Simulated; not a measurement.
**Phonons of CsNa (built on the sites of a database entry of LiAg) against volume**

Wanted: mode Grüneisen parameters of CsNa (built on the sites of a database entry of LiAg).

Main program and level: unnamed code; DFT PBEsol, scalar-relativistic, plane waves, PAW.

The structure was built from a prototype and need not be the compound's stable phase.

### Step 1. Set-up

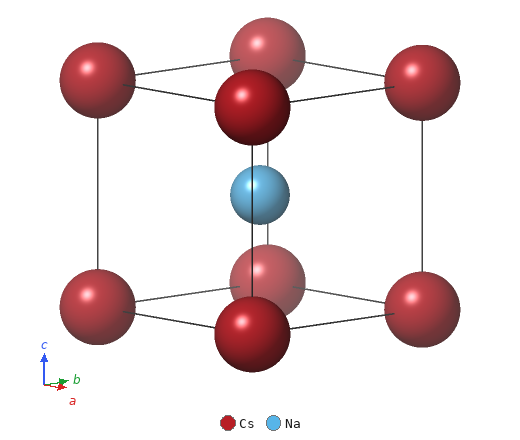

Start, viewed from a free direction; caesium red, sodium blue. Some periodic images of atoms are drawn too.

As a file:

```cif
data_structure
_symmetry_space_group_name_H-M 'P 1'
_symmetry_Int_Tables_number 1
_cell_length_a 5.0962
_cell_length_b 5.0962
_cell_length_c 5.0962
_cell_angle_alpha 90.000
_cell_angle_beta 90.000
_cell_angle_gamma 90.000
_cell_volume 132.36
loop_
_atom_site_label
_atom_site_type_symbol
_atom_site_fract_x
_atom_site_fract_y
_atom_site_fract_z
_atom_site_occupancy
Cs1 Cs 0.00000 0.00000 0.00000 1
Na2 Na 0.50000 0.50000 0.50000 1
```

### Step 2. Phonons on a q mesh

The cell comes from relaxations at this level that are not shown. Stability and thermal properties need the whole zone. Linear response on a 2×2×2 q mesh gives force constants as far as a supercell of that size would.

The input, input.yaml:

```yaml
crystal:
  lattice:
    - [5.0962465328, 0.0, 0.0]
    - [0.0, 5.0962465328, 0.0]
    - [0.0, 0.0, 5.0962465328]
  atoms:
    - { symbol: Cs, position: [0.0, 0.0, 0.0] }
    - { symbol: Na, position: [0.5, 0.5, 0.5] }
kpoints:
  mp_grid: { grid: [8, 8, 8] }
hamiltonian:
  xc: pbesol
scf:
  occupations: { method: methfessel_paxton, width: 0.15 }
output:
  eigenvalues: true
phonons:
  method: dfpt
  qmesh: [2, 2, 2]
  temperatures: { t_max: 1000, t_step: 50 }
  qpath:
    path:
      - [[0.0, 0.0, 0.0], [0.0, 0.5, 0.0], [0.5, 0.5, 0.0], [0.0, 0.0, 0.0], [0.5, 0.5, 0.5], [0.0, 0.5, 0.0]]
      - [[0.5, 0.5, 0.5], [0.5, 0.5, 0.0]]
    npoints: 10
```

The run is started by

```console
> dft run input.yaml --threads 4 --pin off --max-ram 7168MiB --backend cpu --events-out ev --progress --plain --runs-dir out
```

Numbers of over 12 decimals in the logs are rounded to 6 here.

Output:

```text
Engine: dft, aarch64-unknown-linux-gnu
Pseudopotentials: kind: paw
Pseudopotential: Cs, paw, valence charge 9, recommended cutoff 420 eV (normal), Cs.paw
Pseudopotential: Na, paw, valence charge 9, recommended cutoff 420 eV (normal), Na.paw
Functional definition: PBEsol
  exchange = pbesol_x
  correlation = pbesol_c
Crystal: 2 atoms, lattice volume = 132.358 Å³
Basis set: ecut = 420 eV, 2553 PW (Γ), exchange–correlation on 72×72×72 points (8 copies of the dense FFT grid, shifted against one another)
Bands: 13, of which v1, the nominal top of the filled ones, is band 9 counted from 1 (8 counted from 0)
Symmetry: 48 space group operations
k-points: 35 of 512
Non-local potential: Cs, projectors of the file, l = 0: 3, l = 1: 2, l = 2: 2, l = 3: 2
Non-local potential: Na, projectors of the file, l = 0: 3, l = 1: 2, l = 2: 1
PAW form: soft (Blöchl's): semilocal exchange-correlation on the pseudo side does not see the compensation charge
PAW frozen core: Cs, regenerated for the run's functional, and the local potential with it (the file was generated under x = pbe(κ = 0.804, μ = 0.219515), c = pbe(β = 0.066725))
PAW frozen core: Na, regenerated for the run's functional, and the local potential with it (the file was generated under x = pbe(κ = 0.804, μ = 0.219515), c = pbe(β = 0.066725))
PAW one-centre angular grid: Cs, 194 points (default); XC on 64 Gauss nodes
PAW one-centre angular grid: Na, 110 points (default); XC on 64 Gauss nodes
Initial density: superposition of atomic densities (neutral atoms: chi_scale 0, normalization atom), corrected by the library's trained network
Initial wavefunctions: pseudopotential atomic-orbital guess
Functional: x = pbesol(κ = 0.804, μ = 0.123457), c = pbesol(β = 0.046)
SCF iter   1: F=—  HF=-7061.632287 eV  |F-HF|=—  |Δ(HF+E_count)|=         —  Δρ=1.66e-3  dr2=1.40e-2  ethr=1.77e-3  ⟨swp⟩=6.3  Hψ=2814  notcnv=0
preconditioner: auto → Kerker (q_TF=auto, 1.956 Å⁻¹)  [metal: Δε(μ)=0.082 eV  Ē_g=2.632 eV  σ=0.150 eV  W_gap=0.42  n_scr=18 (ndim 8)  ℏωp=4.6 eV  f_vac=0.000  D(μ)=0.88/eV (n_scr^D=0)]
SCF iter   2: F=—  HF=-7061.630936 eV  |F-HF|=—  |Δ(HF+E_count)|=   1.35e-3  S|Δr|=    0.00e0  Δρ=1.27e-3  dr2=9.43e-3  ethr=7.80e-5  ⟨swp⟩=1.0  Hψ=735  notcnv=0
SCF iter   3: F=—  HF=-7061.628891 eV  |F-HF|=—  |Δ(HF+E_count)|=   2.05e-3  S|Δr|=    0.00e0  Δρ=5.85e-4  dr2=2.31e-3  ethr=5.24e-5  ⟨swp⟩=1.4  Hψ=470  notcnv=0
SCF iter   4: F=—  HF=-7061.628308 eV  |F-HF|=—  |Δ(HF+E_count)|=   5.82e-4  S|Δr|=    0.00e0  Δρ=7.77e-4  dr2=3.06e-4  ethr=1.29e-5  ⟨swp⟩=2.1  Hψ=758  notcnv=0
SCF iter   5: F=—  HF=-7061.628026 eV  |F-HF|=—  |Δ(HF+E_count)|=   2.82e-4  S|Δr|=    0.00e0  Δρ=1.02e-4  dr2=1.15e-5  ethr=1.70e-6  ⟨swp⟩=2.0  Hψ=595  notcnv=0
SCF iter   6: F=—  HF=-7061.628034 eV  |F-HF|=—  |Δ(HF+E_count)|=   8.34e-6  S|Δr|=    0.00e0  Δρ=2.33e-5  dr2=1.18e-6  ethr=6.38e-8  ⟨swp⟩=2.0  Hψ=766  notcnv=0
SCF iter   7: F=—  HF=-7061.628035 eV  |F-HF|=—  |Δ(HF+E_count)|=   9.00e-7  S|Δr|=    0.00e0  Δρ=1.04e-5  dr2=1.66e-7  ethr=6.53e-9  ⟨swp⟩=2.1  Hψ=748  notcnv=0
SCF iter   8: F=—  HF=-7061.628035 eV  |F-HF|=—  |Δ(HF+E_count)|=   2.31e-8  S|Δr|=    0.00e0  Δρ=2.07e-6  dr2=4.66e-9  ethr=9.22e-10  ⟨swp⟩=3.0  Hψ=793  notcnv=0
SCF iter   9: F=—  HF=-7061.628035 eV  |F-HF|=—  |Δ(HF+E_count)|=  2.53e-10  S|Δr|=    0.00e0  Δρ=3.14e-7  dr2=1.34e-10  ethr=2.59e-11  ⟨swp⟩=2.0  Hψ=769  notcnv=0
SCF iter  10: F=-7061.628035 eV  HF=-7061.628035 eV  |F-HF|=9.09e-12  |Δ(HF+E_count)|=  8.28e-11  S|Δr|=    0.00e0  Δρ=5.73e-8  dr2=5.69e-12  ethr=1.00e-12  ⟨swp⟩=4.1  Hψ=2232  notcnv=0
SCF 1 converged in 10 iterations: F = -7061.628035 eV  dr2 = 5.69e-12
  greatest PAW one-centre occupation: 0.999 electrons in one spin orbital (limit 2), on the Na atom at site 1 (counted from 0), in its partial waves of l = 0
Initial density: read from a saved state, or passed on in memory by an earlier SCF of this step, an earlier step, the calling program or the single point that the run made first
iter 1 solved again at ethr=8.07e-8 eV; its pass at ethr=3.10e-3 eV (dr2=1.45e-5 eV) is discarded
SCF iter   1: F=—  HF=-7061.628038 eV  |F-HF|=—  |Δ(HF+E_count)|=         —  Δρ=3.69e-7  dr2=7.42e-11  ethr=8.07e-8  ⟨swp⟩=3.3  Hψ=4309  notcnv=0
eigensolver tolerance schedule: the retry pair's looser diagonalisation over-reported the residual by 195809.19 of it (diagonalisation noise at an unbounded share of the residual, at the tolerance the schedule requests for it); recorded, not acted on — ethr = c·dr2/N_el stays at c = 1.0e-1
preconditioner: auto → Kerker (q_TF=auto, 1.956 Å⁻¹)  [metal: Δε(μ)=0.072 eV  Ē_g=2.603 eV  σ=0.150 eV  W_gap=0.38  n_scr=18 (ndim 8)  ℏωp=4.6 eV  f_vac=0.000  D(μ)=0.93/eV (n_scr^D=0)]
SCF iter   2: F=—  HF=-7061.628035 eV  |F-HF|=—  |Δ(HF+E_count)|=   2.21e-6  S|Δr|=    0.00e0  Δρ=2.77e-7  dr2=3.86e-11  ethr=1.00e-12  ⟨swp⟩=3.2  Hψ=1092  notcnv=0
SCF iter   3: F=—  HF=-7061.628035 eV  |F-HF|=—  |Δ(HF+E_count)|=  2.18e-11  S|Δr|=    0.00e0  Δρ=1.52e-7  dr2=1.28e-11  ethr=1.00e-12  ⟨swp⟩=1.0  Hψ=455  notcnv=0
SCF iter   4: F=-7061.628035 eV  HF=-7061.628035 eV  |F-HF|=1.82e-12  |Δ(HF+E_count)|=  1.27e-11  S|Δr|=    0.00e0  Δρ=2.00e-8  dr2=7.34e-13  ethr=1.00e-12  ⟨swp⟩=2.8  Hψ=1249  notcnv=0
SCF 2 converged in 4 iterations: F = -7061.628035 eV  dr2 = 7.34e-13
phonons: the bands overlap, so this run is a metal and interpolates without the dipole-dipole term. If the crystal is really an insulator or semiconductor, its LO-TO splitting is missing
NSCF: frozen V_eff on 35 k-points
NSCF: frozen V_eff on 75 k-points
DFPT response loops at q = (0, 0, 0) (fractional): preconditioner auto → Kerker (q_TF=auto, 1.956 Å⁻¹) (partly filled bands, converged f_vac=0.000); β = 1.00, the filter's whole step (`scf.mixing.beta` (0.50) is not read by the response loops under this deck's `scf.mixing.preconditioner`; to damp them name `kerker` or `kerker_dos`, under which they read `scf.mixing.beta`, and type it under 1.00, their step now; both keys bind the ground state too); Broyden in place of MSR1
NSCF: frozen V_eff on 250 k-points
DFPT response loops at q = (0, 0, -0.5) (fractional): mixed as the last ones told, above
NSCF: frozen V_eff on 250 k-points
DFPT response loops at q = (0, -0.5, -0.5) (fractional): mixed as the last ones told, above
NSCF: frozen V_eff on 150 k-points
DFPT response loops at q = (-0.5, -0.5, -0.5) (fractional): mixed as the last ones told, above
SCF converged after 10 iterations
Stability not checked: this state was not tested for a lower state beside it, because cold or Methfessel-Paxton smearing, or corrected tetrahedra, fill the levels in a way that the test cannot read (fill_not_monotonic; see scf.lower_state_search)
Free energy (F): -7061.628035 eV
Harris-Foulkes:  -7061.628035 eV  (|F-HF|=9.09e-12)
Internal energy: -7061.628316 eV  (E = F + TS)
E sigma→0 (E₀):  -7061.628106 eV
Entropy (-TS):   0.000281 eV (0.141 meV/atom)
Fermi energy:    2.412277 eV
--- Per-component energies (eV) ---
  E_band       = -320.808497
  E_kinetic    = 261.586093
  E_local      = -1887.525642  (includes V_loc(G=0)·N_el)
  E_nonlocal   = 147.074421
  E_hartree    = 696.147266
  E_xc         = -209.156600
  E_vxc        = -173.233090  (∫ρ·V_xc dr)
  E_paw        = -5237.046080  (= ΣΔE_a)
  E_vpaw       = -61.004823  (= ΣTr[D̂ρ^β])
  E_aug_tail   = -0.000025  (compensation charges beyond the density's cutoff)
  E_ewald      = -832.906604
  E_core_change = 0.198854  (= ΣΔE_core)
  E_smearing   = 0.000281  (= −TS)
  E_closure    = -0.000000  (closes the sum)
  Σ components = -7061.628035   (vs F -7061.628035, Δ=0.00e0)
--- Band table (eV; the first three rows and the last of 35) ---
  k-point 0: bands = [... 5 lower, -7.6857, -7.6857, -7.6857, 0.2626, 3.9144, 3.9144, 6.2291, 6.2291]
  k-point 1: bands = [... 5 lower, -7.7093, -7.6836, -7.6836, 0.3827, 3.8279, 3.9804, 5.9053, 5.9053]
  k-point 2: bands = [... 5 lower, -7.7653, -7.6786, -7.6786, 0.7259, 3.3961, 4.1647, 5.4733, 5.4733]
  k-point 34: bands = [... 5 lower, -7.7981, -7.7981, -7.7981, 3.0820, 3.0820, 3.0820, 4.1597, 5.8028]
--- Phonons (Γ-DFPT): 2 representative perturbations + reference (Σ response iterations 6) ---
  ASR residual: 1.185e-5 → 0.000e0 eV/Å²; symmetrization residual: 1.161e-5 eV/Å²
  ASR residual per site (eV/Å²): 8.37e-6 1.18e-5
  Γ frequencies (cm⁻¹): 0.00 0.00 0.00 79.77 79.77 79.77
--- Phonons (arbitrary-q DFPT): 4 irreducible q on the 2×2×2 mesh ---
  q = [0.0000, 0.0000, 0.0000] (star 1, of the zone-centre solve; hermiticity 5.06e-5, symmetrization 1.85e-11): -0.00 0.00 0.00 79.77 79.77 79.77
  q = [0.0000, 0.0000, -0.5000] (star 3, 4 solved perturbations in 400 linear systems a pass and spin channel, the states on 125 of 512 k-point pairs; hermiticity 2.92e-9, symmetrization 1.44e-9): 28.97 28.97 38.54 49.22 73.08 73.08
  q = [0.0000, -0.5000, -0.5000] (star 3, 4 solved perturbations in 400 linear systems a pass and spin channel, the states on 125 of 512 k-point pairs; hermiticity 1.65e-5, symmetrization 2.44e-10): 5.80 5.80 25.79 70.56 70.56 77.49
  q = [-0.5000, -0.5000, -0.5000] (star 1, 2 solved perturbations on 75 of 512 k-point pairs; hermiticity 6.56e-13, symmetrization 1.27e-12): 42.04 42.04 42.04 60.72 60.72 60.72
  sum rule: each row above includes the acoustic sum rule's correction from the zone centre's row sums; it moved no ω² by more than (0.37 cm⁻¹)²
  mesh force constants: q→R imaginary residual 2.40e-17; ASR residual 1.185e-5 → 0.000e0 eV/Å²; symmetrization residual 6.661e-16 eV/Å²
  interpolated dispersion: 62 rows × 6 modes
  density of states and harmonic sums: on the 12×12×12 q-mesh, interpolated from the force constants of a 2×2×2 supercell (no non-analytic term)
  largest difference from the sums on the solved wave vectors: F 6.90e-2 eV, S 9.87e-5 and C_V 2.98e-5 eV/K
  zero-point energy: 0.017538 eV/cell   skipped modes (ω ≤ 0): 7, of them read as no rigid motion or as one in doubt: 4 (2.778e-2 modes/cell left out, lowest -5.34 cm⁻¹)   left out of the sums: 4.92e-3 of the cell's modes: C_V's classical limit lies that fraction below 3 k_B per atom; for a crystal, a wire or a layer, F and S can be off by more, and a phonons.interpolated_qmesh denser along its periods is the remedy for the sampling
```

The job ended after 45 s (4 threads of Arm Neoverse V2, shared host; peak memory 0.91 GiB).

This step gave:

```yaml
volume_per_atom: 66.18 Å³
gap_on_the_k_mesh: 0 eV
sum_rule_residual_before_enforcement: 1.18e-5 eV/Å²
lowest_frequency_on_the_path: -5.338 cm⁻¹
point_group: m-3m
highest_frequency_on_the_path_or_at_a_solved_wavevector: 79.8 cm⁻¹
highest_optical_mode_at_the_zone_centre_no_lo_to_term: 79.77 cm⁻¹
lowest_optical_zone_centre_mode: 79.77 cm⁻¹
lowest_mode_on_the_q_mesh_acoustic_modes_at_gamma_apart: 5.8 cm⁻¹
```

Frequencies (cm⁻¹) solved at each irreducible wavevector; negative means imaginary. Frequencies by wavevector, by row:

| q in reciprocal lattice units | star | mode 1 | mode 2 | mode 3 | mode 4 | mode 5 | mode 6 |
| --- | --- | --- | --- | --- | --- | --- | --- |
| 0 0 0 | 1 | 0 | 0 | 0 | 79.8 | 79.8 | 79.8 |
| 0 0 -0.5 | 3 | 29 | 29 | 38.5 | 49.2 | 73.1 | 73.1 |
| 0 -0.5 -0.5 | 3 | 5.8 | 5.8 | 25.8 | 70.6 | 70.6 | 77.5 |
| -0.5 -0.5 -0.5 | 1 | 42 | 42 | 42 | 60.7 | 60.7 | 60.7 |

Symmetry leaves 4 wavevectors to solve. The lowest mode among them, the acoustic zeros apart, lies at q = (0, -0.5, -0.5) and is real, 5.8 cm⁻¹. Between them the interpolated path dips to 5i cm⁻¹.

### Step 3. Relaxing at another volume, volume ratio 0.97

The volume is scaled by 0.97 and held; symmetry leaves nothing to relax, so this is a single point. The modes can then be followed against volume.

input.yaml, the sections that differ from step 2:

```yaml
crystal:
  lattice:
    - [5.0447657754, 0.0, 0.0]
    - [0.0, 5.0447657754, 0.0]
    - [0.0, 0.0, 5.0447657754]
  atoms:
    - { symbol: Cs, position: [0.0, 0.0, 0.0] }
    - { symbol: Na, position: [0.5, 0.5, 0.5] }
output:
  forces: true
  stress: true
  eigenvalues: true
# kpoints, hamiltonian, scf: as in step 2
# phonons: removed
```

Output:

```text
[...]
Crystal: 2 atoms, lattice volume = 128.388 Å³
Basis set: ecut = 420 eV, 2517 PW (Γ), exchange–correlation on 72×72×72 points (8 copies of the dense FFT grid, shifted against one another)
Bands: 13, of which v1, the nominal top of the filled ones, is band 9 counted from 1 (8 counted from 0)
Symmetry: 48 space group operations
[...]
k-points: 35 of 512
[...]
P = ⅓ Tr σ = 0.1138 GPa (1.138 kbar)
--- Band table (eV; the first three rows and the last of 35) ---
  k-point 0: bands = [... 5 lower, -7.5186, -7.5186, -7.5186, 0.3706, 4.0438, 4.0438, 6.4581, 6.4581]
  k-point 1: bands = [... 5 lower, -7.5448, -7.5163, -7.5163, 0.4945, 3.9667, 4.1112, 6.1109, 6.1109]
  k-point 2: bands = [... 5 lower, -7.6068, -7.5108, -7.5108, 0.8476, 3.5522, 4.2996, 5.6585, 5.6585]
  k-point 34: bands = [... 5 lower, -7.6423, -7.6423, -7.6423, 3.2067, 3.2067, 3.2067, 4.3636, 6.0412]
[key lines of the parts left out:]
SCF converged after 8 iterations
Free energy (F): -7061.626674 eV
Fermi energy:    2.552432 eV
```

It took 1.1 s on 4 threads; peak memory 0.41 GiB.

Numbers from this step:

```
pressure        : 0.1138 GPa
volume per atom : 64.19 Å³
```

The run ends at a pressure of 0.11 GPa.

### Step 4. Phonons at the other volume, volume ratio 0.97

The phonons are repeated at this volume on the same k and q meshes.

input.yaml, the sections that differ from step 3:

```yaml
output:
  eigenvalues: true
phonons:
  method: dfpt
  qmesh: [2, 2, 2]
  temperatures: { t_max: 1000, t_step: 50 }
  qpath:
    path:
      - [[0.0, 0.0, 0.0], [0.0, 0.5, 0.0], [0.5, 0.5, 0.0], [0.0, 0.0, 0.0], [0.5, 0.5, 0.5], [0.0, 0.5, 0.0]]
      - [[0.5, 0.5, 0.5], [0.5, 0.5, 0.0]]
    npoints: 10
# crystal, kpoints, hamiltonian, scf: as in step 3
```

Output:

```text
[...]
Crystal: 2 atoms, lattice volume = 128.388 Å³
Basis set: ecut = 420 eV, 2517 PW (Γ), exchange–correlation on 72×72×72 points (8 copies of the dense FFT grid, shifted against one another)
Bands: 13, of which v1, the nominal top of the filled ones, is band 9 counted from 1 (8 counted from 0)
Symmetry: 48 space group operations
k-points: 35 of 512
[...]
SCF iter   1: F=—  HF=-7061.630955 eV  |F-HF|=—  |Δ(HF+E_count)|=         —  Δρ=1.72e-3  dr2=1.42e-2  ethr=1.77e-3  ⟨swp⟩=6.3  Hψ=2786  notcnv=0
[...]
SCF iter  10: F=-7061.626674 eV  HF=-7061.626674 eV  |F-HF|=9.09e-12  |Δ(HF+E_count)|=  6.91e-11  S|Δr|=    0.00e0  Δρ=5.58e-8  dr2=4.97e-12  ethr=1.00e-12  ⟨swp⟩=4.1  Hψ=2206  notcnv=0
SCF 1 converged in 10 iterations: F = -7061.626674 eV  dr2 = 4.97e-12
[...]
SCF iter   4: F=-7061.626674 eV  HF=-7061.626674 eV  |F-HF|=0.00e0  |Δ(HF+E_count)|=  1.00e-11  S|Δr|=    0.00e0  Δρ=2.24e-8  dr2=7.24e-13  ethr=1.00e-12  ⟨swp⟩=2.8  Hψ=1268  notcnv=0
SCF 2 converged in 4 iterations: F = -7061.626674 eV  dr2 = 7.24e-13
[...]
NSCF: frozen V_eff on 35 k-points
[...]
SCF converged after 10 iterations
[...]
Free energy (F): -7061.626674 eV
[...]
Internal energy: -7061.627145 eV  (E = F + TS)
E sigma→0 (E₀):  -7061.626791 eV
Entropy (-TS):   0.000472 eV (0.236 meV/atom)
Fermi energy:    2.552410 eV
[...]
--- Band table (eV; the first three rows and the last of 35) ---
  k-point 0: bands = [... 5 lower, -7.5187, -7.5187, -7.5187, 0.3706, 4.0438, 4.0438, 6.4581, 6.4581]
  k-point 1: bands = [... 5 lower, -7.5449, -7.5164, -7.5164, 0.4944, 3.9667, 4.1112, 6.1109, 6.1109]
  k-point 2: bands = [... 5 lower, -7.6069, -7.5108, -7.5108, 0.8476, 3.5522, 4.2995, 5.6585, 5.6585]
  k-point 34: bands = [... 5 lower, -7.6423, -7.6423, -7.6423, 3.2067, 3.2067, 3.2067, 4.3636, 6.0412]
[...]
ASR residual: 7.404e-6 → 0.000e0 eV/Å²; symmetrization residual: 1.059e-5 eV/Å²
  ASR residual per site (eV/Å²): 3.66e-7 7.40e-6
  Γ frequencies (cm⁻¹): 0.00 0.00 0.00 82.63 82.63 82.63
--- Phonons (arbitrary-q DFPT): 4 irreducible q on the 2×2×2 mesh ---
[...]
interpolated dispersion: 62 rows × 6 modes
[...]
```

Elapsed: 45 s, on 4 threads; peak memory 0.89 GiB; 2.8 min of CPU time.

Numbers from this step:

- sum-rule residual before enforcement: 7.40e-6 eV/Å²
- lowest frequency on the path: -6.765 cm⁻¹
- highest frequency on the path or at a solved wavevector: 82.63 cm⁻¹
- highest optical mode at the zone centre (no LO-TO term): 82.63 cm⁻¹
- lowest optical zone-centre mode: 82.63 cm⁻¹
- lowest mode on the q mesh (acoustic modes at Γ apart): 3.32 cm⁻¹

Frequencies (cm⁻¹) solved at each irreducible wavevector; negative means imaginary. Frequencies by wavevector, by row:

| q in reciprocal lattice units | star | mode 1 | mode 2 | mode 3 | mode 4 | mode 5 | mode 6 |
| --- | --- | --- | --- | --- | --- | --- | --- |
| 0 0 0 | 1 | 0 | 0 | 0 | 82.6 | 82.6 | 82.6 |
| 0 0 -0.5 | 3 | 30 | 30 | 39.9 | 52.1 | 75.6 | 75.6 |
| 0 -0.5 -0.5 | 3 | 3.3 | 3.3 | 26.8 | 74 | 74 | 79.9 |
| -0.5 -0.5 -0.5 | 1 | 43.3 | 43.3 | 43.3 | 63.6 | 63.6 | 63.6 |

The highest optical mode at the zone centre (no LO-TO term) is 82.6 cm⁻¹, +2.9 cm⁻¹ against the base run.

[end of part 1 of 2]

[Logs are printed without paths, hosts, clocks, repeated set-up lines and the standing remarks that a program may print on its own settings, such as how far it seeks lower states.]

[Hosts, paths, dates, database ids (printed as entryN), source tags and the programs' standing remarks are cut or masked in the printed files.]
